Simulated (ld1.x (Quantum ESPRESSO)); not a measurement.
# A TM potential for Re, from input to tests

Do these settings give a usable potential? It is generated, then checked for transferability, scattering, ghosts and hardness.

The numbers are computed with ld1.x (Quantum ESPRESSO) 7.5 (LDA (PZ), scalar-relativistic, spin-unpolarised reference atom).

## (1) Starting point

The settings as typed:

| Property | Result |
| --- | --- |
| element | rhenium (Re, Z = 75) |
| type | norm-conserving Troullier–Martins (Kleinman–Bylander form) |
| frozen core | [Xe] 4f14 |
| valence charge | 7 |
| reference configuration | 5d5 6s0 6p0 (charge +2) |
| partial waves | 6s (bound, empty): rc 1.75 bohr; 5d (bound): rc 1.45 bohr; 6p (bound, empty): rc 2.35 bohr |
| local potential | the p channel |
| core correction | Bessel-smoothed model core, default radius (core density twice the valence density) |

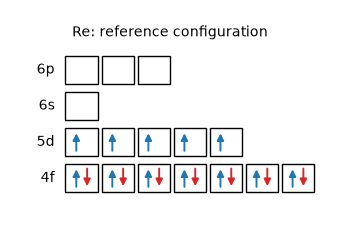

The outer shells as boxes. The arrows follow Hund's rule for the drawing; the calculation itself is spin-unpolarised.

An earlier all-electron run gives the scale for the radii.

All-electron outer shells of the reference configuration (LDA (PZ), scalar-relativistic, ld1.x):

```
shell  level (eV)  outermost node (bohr)  outermost maximum (bohr)
   4f      -59.35                      –                      0.41
   5d      -21.73                   0.62                      1.41
   6s      -20.44                   1.23                      2.39
   6p      -13.58                   1.46                      2.99
   5f       -4.24                   0.84                      5.31
```

## (2) The generation run

The input, Re.in:

```
 &input
   title='Re', zed=75., rel=1, dft='PZ', iswitch=3,
   config='[Xe] 4f14 5d5 6s0 6p0',
   nld=3, rlderiv=2.55, eminld=-4.0, emaxld=5.0, deld=0.02
 /
 &inputp
   pseudotype=2, tm=.true., lloc=1,
   nlcc=.true., new_core_ps=.true.,
   file_pseudopw='Re.UPF', file_wfcaegen='ae.wfc', file_wfcncgen='nc.wfc', file_beta='beta', file_chi='chi'
 /
3
6S  1  0   0.00   0.00  1.75  1.75  0.0
5D  3  2   5.00   0.00  1.45  1.45  0.0
6P  2  1   0.00   0.00  2.35  2.35  0.0
 &test
   configts(1)='5d5 6s0 6p0'
 /
```

The run is started by

```console
$ ld1.x < Re.in > Re.out
```

The output, Re.out (without the banner and most projector matrices):

```text
     Program LD1 v.7.5
     --------------------------- All-electron run ----------------------------

     Re
     scalar relativistic calculation

     atomic number is 75.00
     dft =PZ   lsd =0 sic =0 latt =0  beta=0.20 tr2=1.0E-14
     Exchange-correlation= PZ
                           (   1   1   0   0   0   0   0)
     mesh =1275 r(mesh) = 100.23444 a.u. xmin = -7.00 dx = 0.01250
     1 Ry =  13.60569312 eV, c = 137.03599908

     n l     nl                  e(Ry)          e(Ha)          e(eV)
     1 0     1S 1( 2.00)     -5264.3213     -2632.1606    -71624.7395
     2 0     2S 1( 2.00)      -913.8380      -456.9190    -12433.3988
     2 1     2P 1( 6.00)      -797.9145      -398.9572    -10856.1795
     3 0     3S 1( 2.00)      -212.4825      -106.2413     -2890.9723
     3 1     3P 1( 6.00)      -178.3078       -89.1539     -2426.0014
     4 0     4S 1( 2.00)       -45.2677       -22.6338      -615.8979
     4 1     4P 1( 6.00)       -34.0541       -17.0270      -463.3291
     3 2     3D 1(10.00)      -139.5107       -69.7553     -1898.1392
     5 0     5S 1( 2.00)        -7.5147        -3.7573      -102.2422
     5 1     5P 1( 6.00)        -4.7003        -2.3501       -63.9508
     4 2     4D 1(10.00)       -19.9870        -9.9935      -271.9363
     4 3     4F 1(14.00)        -4.3621        -2.1810       -59.3489
     5 2     5D 1( 5.00)        -1.5969        -0.7985       -21.7269
     6 0     6S 1( 0.00)        -1.5024        -0.7512       -20.4406
     6 1     6P 1( 0.00)        -0.9982        -0.4991       -13.5816

     final scf error:  2.6E-16 reached in  29 iterations

     Etot =  -33363.290564 Ry,  -16681.645282 Ha, -453930.692984 eV

     Ekin =   36867.433897 Ry,   18433.716949 Ha,  501606.991841 eV
     Encl =  -82522.402419 Ry,  -41261.201209 Ha,-1122774.483082 eV
     Eh   =   12932.348188 Ry,    6466.174094 Ha,  175953.560801 eV
     Exc  =    -640.670230 Ry,    -320.335115 Ha,   -8716.762544 eV

     normalization and overlap integrals

     s(1S/1S) =  1.000000  <r> =   0.0180  <r2> =    0.0004  r(max) =   0.0112
     s(2S/2S) =  1.000000  <r> =   0.0763  <r2> =    0.0069  r(max) =   0.0644
     s(2P/2P) =  1.000000  <r> =   0.0684  <r2> =    0.0057  r(max) =   0.0527
     s(3S/3S) =  1.000000  <r> =   0.1976  <r2> =    0.0446  r(max) =   0.1818
     s(3P/3P) =  1.000000  <r> =   0.1980  <r2> =    0.0454  r(max) =   0.1795
     s(4S/4S) =  1.000000  <r> =   0.4408  <r2> =    0.2194  r(max) =   0.4148
     s(4P/4P) =  1.000000  <r> =   0.4689  <r2> =    0.2501  r(max) =   0.4306
     s(3D/3D) =  1.000000  <r> =   0.1793  <r2> =    0.0377  r(max) =   0.1470
     s(5S/5S) =  1.000000  <r> =   1.0349  <r2> =    1.2033  r(max) =   0.9347
     s(5P/5P) =  1.000000  <r> =   1.2060  <r2> =    1.6479  r(max) =   1.0592
     s(4D/4D) =  1.000000  <r> =   0.5002  <r2> =    0.2898  r(max) =   0.4415
     s(4F/4F) =  1.000000  <r> =   0.5804  <r2> =    0.4191  r(max) =   0.4148
     s(5D/5D) =  1.000000  <r> =   1.7822  <r2> =    3.7242  r(max) =   1.4120
     s(6S/6S) =  1.000000  <r> =   2.6827  <r2> =    8.0542  r(max) =   2.3869
     s(6P/6P) =  1.000000  <r> =   3.3492  <r2> =   12.5811  r(max) =   2.9892

     ------------------------ End of All-electron run ------------------------

     --------------------- Generating NC pseudopotential ---------------------

      Generating local pot.: lloc=1, matching radius rcloc =   2.3500

      Computing core charge for nlcc:

       r > 1.41 : true rho core
      Core charge pseudized with two Bessel functions
      Integrated core pseudo-charge :  16.69

      Wfc   6S  rcut= 1.746  Using Troullier-Martins method

      Wfc   5D  rcut= 1.466  Using Troullier-Martins method

     ------------------- End of pseudopotential generation -------------------

     [... the all-electron block is printed once more ...]


     Computing logarithmic derivative in   2.55686
     Computing logarithmic derivative in   2.55686
     Computing the partial wave expansion
     R is outside the sphere for l=    0 j= 0.00
       no projector for channel:   1
     R is outside the sphere for l=    2 j= 0.00

     ---------------------- Testing the pseudopotential ----------------------

     Re
     scalar relativistic calculation

     atomic number is 75.00   valence charge is  7.00
     dft =PZ   lsd =0 sic =0 latt =0  beta=0.20 tr2=1.0E-14
     mesh =1275 r(mesh) = 100.23444 xmin = -7.00 dx = 0.01250

     n l     nl             e AE (Ry)        e PS (Ry)    De AE-PS (Ry)
     3 2     5D   1( 5.00)       -1.59690       -1.59689       -0.00001
     1 0     6S   1( 0.00)       -1.50236       -1.50235       -0.00001
     2 1     6P   1( 0.00)       -0.99823       -0.99823       -0.00000

     eps = 8.4E-17  iter =  4

     Etot =  -33363.290564 Ry,  -16681.645282 Ha, -453930.692984 eV
     Etotps =   -50.666190 Ry,     -25.333095 Ha,    -689.348630 eV

     Ekin =      19.237786 Ry,       9.618893 Ha,     261.743417 eV
     Encl =     -26.899408 Ry,     -13.449704 Ha,    -365.985094 eV
     Ehrt =      12.672990 Ry,       6.336495 Ha,     172.424813 eV
     Ecxc =     -36.672993 Ry,     -18.336496 Ha,    -498.961485 eV
     (Ecc =     -30.454736 Ry,     -15.227368 Ha,    -414.357789 eV)
     Epseu=     -19.004565 Ry,      -9.502283 Ha,    -258.570280 eV

     ---------------------- End of pseudopotential test ----------------------
```

Wall time 3.2 s (1 thread, shared host). This counts the later configuration tests of the new file too.

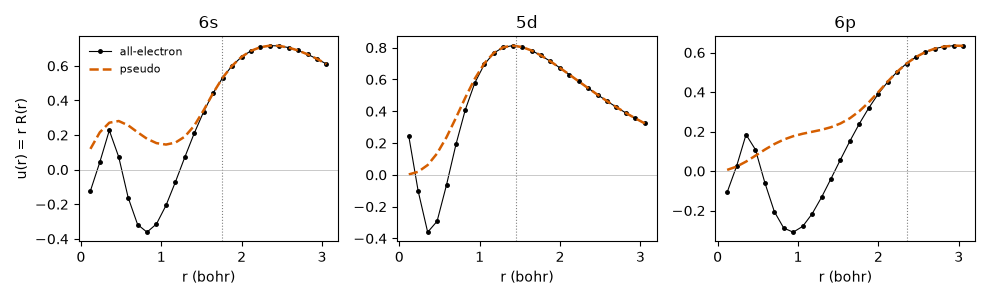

Bound waves of the atom and their pseudo partners (6s, 5d, 6p), with the matching radii dotted. The curves join 26 sampled radii, too few to resolve the innermost nodes.

(Part 1 of 2 ends here.)
